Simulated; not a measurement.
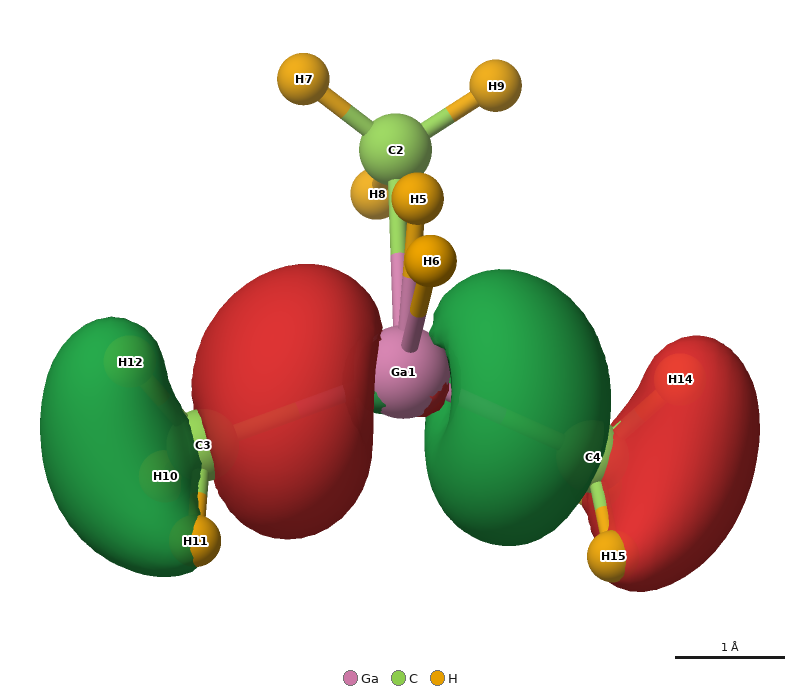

*C₃H₁₁Ga. The HOMO−1 at ±0.1 Å⁻³ᐟ² (green and red are the two phases), seen at a tilt.*

A transition-state structure; geometry: PBE0-D4/def2-TZVP.

Method: RKS PBE0-D4/def2-TZVPP.

Input file:

```
crystal:
  periodic: [false, false, false]
  atoms:
    - {symbol: Ga, position_ang: [0.056558, -0.381010, 0.192847]}
    - {symbol: C, position_ang: [-0.133963, 1.791594, -0.186249]}
    - {symbol: C, position_ang: [-1.749797, -1.144441, 0.161748]}
    - {symbol: C, position_ang: [1.806373, -0.943647, -0.491517]}
    - {symbol: H, position_ang: [0.139417, 1.050262, 1.085925]}
    - {symbol: H, position_ang: [0.314853, 0.301671, 1.817732]}
    - {symbol: H, position_ang: [-0.997986, 2.328894, 0.210478]}
    - {symbol: H, position_ang: [-0.326345, 1.616177, -1.250078]}
    - {symbol: H, position_ang: [0.756322, 2.420512, -0.120697]}
    - {symbol: H, position_ang: [-2.120034, -1.217202, -0.863592]}
    - {symbol: H, position_ang: [-1.759160, -2.146384, 0.595075]}
    - {symbol: H, position_ang: [-2.437429, -0.517178, 0.731484]}
    - {symbol: H, position_ang: [1.809797, -0.946309, -1.583989]}
    - {symbol: H, position_ang: [2.585864, -0.262094, -0.147623]}
    - {symbol: H, position_ang: [2.055530, -1.950543, -0.151542]}
basis:
  gaussian: {orbitals: def2-TZVPP}
hamiltonian: {xc: pbe0, dispersion: d4}
output: {orbitals: {seedname: orbitals}}
```

Command:

```sh
dft run in.yaml --threads 8 --pin off --events-out ev --progress --plain --max-ram 19148MiB
```

**What is the character of this orbital?**

Its weight (Hirshfeld) is mainly on C4 (about 30 %), C3 (about 30 %) and Ga1 (about 25 %). Its energy is −7.82 eV.

Timing: the PBE0-D4/def2-TZVPP run behind this (15 atoms in its input) took 6.5 s (wall time) on 8 threads of Intel Xeon at 2.5 GHz. The host was shared, and the program was a development build.
